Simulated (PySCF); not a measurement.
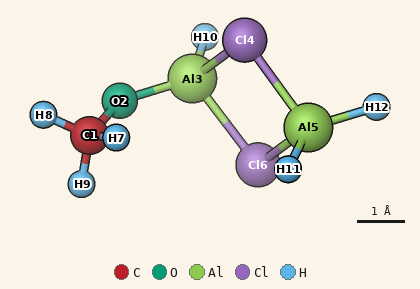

**Figure 1.** The input geometry of run 1 (ball-and-stick view, seen at a tilt; atoms are numbered from 1 in the order of the input). Sticks mark near contacts.

# Two runs on CH6Al2Cl2O

System: CH6Al2Cl2O, SMILES C[O][AlH-]1[Cl+][AlH2-][Cl+]1.
Method of run 1: TDDFT PBE0/def2-SVP, vertical, gas phase, core orbitals frozen in the response (PySCF 2.14.0).

The geometry comes from this level: PBE0-D3(BJ)/def2-SVP. Text and figures count atoms from 1; the logs count them from 0 in places.

## Input, run 1
```
{"job": {"kind": "uv", "xc": "PBE0", "basis": "def2-SVP"}, "charge": 0, "multiplicity": 1}
C     -2.050679    -0.980386     0.131623
O     -1.722036     0.367941     0.145840
Al    -0.374996     1.381525     0.153779
Cl     1.103142     0.647116     1.780177
Al     2.566676    -0.102161     0.156499
Cl     1.120647     0.679087    -1.470621
H     -1.263256    -1.615355     0.580153
H     -2.978998    -1.152907     0.702495
H     -2.222043    -1.340013    -0.898973
H     -0.491420     2.941770     0.162175
H      2.517619    -1.678647     0.140499
H      3.840363     0.826710     0.173741
```

The first line tells a small driver script what to run in PySCF; the rest is the geometry in Å.

Launched with:
```bash
OMP_NUM_THREADS=1 python <driver script> task.json out
```

Hardware: 1 CPU thread, shared host.

## Output (run 1)
```
coarse grid: 12392 points
cycle   1  E = -1520.9166760385  dE =  2.610e-01  |g| = 7.133e-01  |ddm| = 3.313e+00
cycle   2  E = -1520.6874748558  dE =  2.292e-01  |g| = 1.279e+00  |ddm| = 1.727e+00
cycle   3  E = -1521.0206414754  dE = -3.332e-01  |g| = 9.965e-02  |ddm| = 1.217e+00
cycle   4  E = -1521.0227487776  dE = -2.107e-03  |g| = 3.601e-02  |ddm| = 1.514e-01
cycle   5  E = -1521.0231042002  dE = -3.554e-04  |g| = 4.620e-03  |ddm| = 4.672e-02
cycle   6  E = -1521.0231103227  dE = -6.123e-06  |g| = 5.729e-04  |ddm| = 5.416e-03
final grid: 101920 points
cycle   7  E = -1521.2029783591  dE = -1.270e-05  |g| = 7.901e-03  |ddm| = 1.635e-02
cycle   8  E = -1521.2029651625  dE =  1.320e-05  |g| = 1.161e-02  |ddm| = 1.371e-02
cycle   9  E = -1521.2029905316  dE = -2.537e-05  |g| = 1.069e-03  |ddm| = 8.438e-03
cycle  10  E = -1521.2029907999  dE = -2.683e-07  |g| = 7.558e-05  |ddm| = 1.046e-03
cycle  11  E = -1521.2029908013  dE = -1.343e-09  |g| = 2.705e-05  |ddm| = 1.213e-04
cycle  12  E = -1521.2029908015  dE = -1.808e-10  |g| = 5.974e-06  |ddm| = 4.190e-05
converged SCF energy = -1521.2029908015

Static polarisability (au): isotropic 76.553, principal 66.639 75.837 87.183

Singlet excitations
state   eV       nm        f      main configurations
  1   6.6469    186.5   0.00017   H-1->L 0.54, H-2->L 0.43
  2   6.7345    184.1   0.04178   H->L 0.97
  3   6.8208    181.8   0.00026   H-2->L 0.54, H-1->L 0.42
  4   7.4251    167.0   0.00435   H->L+2 0.68, H->L+1 0.16, H->L+3 0.10
  5   7.5509    164.2   0.00103   H-2->L+1 0.51, H-1->L+1 0.39
  6   7.6378    162.3   0.00165   H->L+1 0.77, H->L+2 0.18
  7   7.6562    161.9   0.00017   H-3->L 0.91
  8   7.6724    161.6   0.02386   H-1->L+2 0.48, H-2->L+1 0.26, H-1->L+3 0.12
  9   7.8467    158.0   0.00177   H->L+3 0.77, H->L+2 0.10
 10   7.8779    157.4   0.01352   H-1->L+1 0.53, H-2->L+1 0.20, H-1->L+2 0.19

Triplet excitations (Tamm-Dancoff, eV): 6.2469 6.4024 6.6993 7.0606
```

The input of run 2 differs as follows (lines with − go, lines with + come):
```diff
-"basis": "def2-SVP"
+"basis": "aug-cc-pVDZ"
```

Predict how the results change.

The total energy of run 2 is 341.7 kcal/mol lower, which measures the change of settings and not a stability. The LUMO goes from −0.52 to −0.82 eV. The dipole moment goes from 0.93 to 0.74 D. The lowest excitation goes from 6.65 to 6.43 eV. The strongest computed line goes from 6.73 to 6.48 eV (the strongest in each run, whichever transition that is). Diffuse functions give room to the loosely bound empty orbitals, which lowers the LUMO. The SCF takes 13 iterations against 12. The basis functions go from 130 to 208.

## Output (run 2)
```
coarse grid: 12392 points
cycle   1  E = -1521.6141312663  dE =  3.514e-01  |g| = 7.157e-01  |ddm| = 6.726e+00
cycle   2  E = -1521.3585951702  dE =  2.555e-01  |g| = 1.329e+00  |ddm| = 3.120e+00
cycle   3  E = -1521.7178427892  dE = -3.592e-01  |g| = 9.914e-02  |ddm| = 1.844e+00
cycle   4  E = -1521.7199123403  dE = -2.070e-03  |g| = 3.844e-02  |ddm| = 3.090e-01
cycle   5  E = -1521.7203269629  dE = -4.146e-04  |g| = 6.122e-03  |ddm| = 1.067e-01
cycle   6  E = -1521.7203378261  dE = -1.086e-05  |g| = 1.270e-03  |ddm| = 1.290e-02
cycle   7  E = -1521.7203382972  dE = -4.710e-07  |g| = 2.892e-04  |ddm| = 3.456e-03
final grid: 101920 points
cycle   8  E = -1521.7474441084  dE = -1.283e-05  |g| = 7.174e-03  |ddm| = 7.091e-02
cycle   9  E = -1521.7474337962  dE =  1.031e-05  |g| = 1.042e-02  |ddm| = 2.601e-02
cycle  10  E = -1521.7474542786  dE = -2.048e-05  |g| = 1.173e-03  |ddm| = 1.408e-02
cycle  11  E = -1521.7474545950  dE = -3.164e-07  |g| = 9.353e-05  |ddm| = 1.991e-03
cycle  12  E = -1521.7474545972  dE = -2.243e-09  |g| = 2.772e-05  |ddm| = 3.303e-04
cycle  13  E = -1521.7474545974  dE = -2.124e-10  |g| = 8.393e-06  |ddm| = 9.006e-05
converged SCF energy = -1521.7474545974

Static polarisability (au): isotropic 95.779, principal 89.720 92.505 105.113

Singlet excitations
state   eV       nm        f      main configurations
  1   6.4315    192.8   0.00007   H-1->L 0.55, H-2->L 0.42
  2   6.4797    191.3   0.03641   H->L 0.96
  3   6.6203    187.3   0.00049   H-2->L 0.54, H-1->L 0.41
  4   6.8759    180.3   0.00065   H->L+1 0.55, H->L+3 0.22, H->L+2 0.18
  5   7.0715    175.3   0.00433   H-1->L+1 0.69, H-1->L+3 0.11, H-1->L+2 0.10
  6   7.1408    173.6   0.00072   H->L+2 0.61, H->L+1 0.22
  7   7.1905    172.4   0.01434   H->L+3 0.56, H->L+1 0.15, H->L+4 0.11
  8   7.2119    171.9   0.00485   H-2->L+1 0.60, H-1->L+2 0.14, H-1->L+3 0.13
  9   7.3697    168.2   0.00497   H-1->L+2 0.58, H-1->L+3 0.28
 10   7.4304    166.9   0.00115   H-3->L 0.91

Triplet excitations (Tamm-Dancoff, eV): 6.0208 6.2124 6.5083 6.6427
```

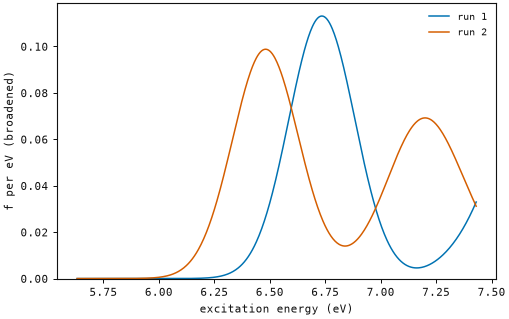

**Figure 2.** Absorption of the two runs from their computed states, each broadened by a Gaussian of 0.35 eV full width; the range ends where the shorter list of states ends.

## The two runs side by side

```tsv
quantity	run 1	run 2
outcome	converged	converged
total energy (hartree)	−1521.202991	−1521.747455
HOMO (eV)	−8.10	−8.14
LUMO (eV)	−0.52	−0.82
dipole moment (D)	0.93	0.74
lowest excitation (eV)	6.65	6.43
SCF iterations	12	13
strongest computed line (eV)	6.73	6.48
basis functions	130	208
wall time (shared host)	14 s	34 s
```

Hardware for the timed runs behind this: one thread of Arm Neoverse V2. The machines were shared with other jobs.
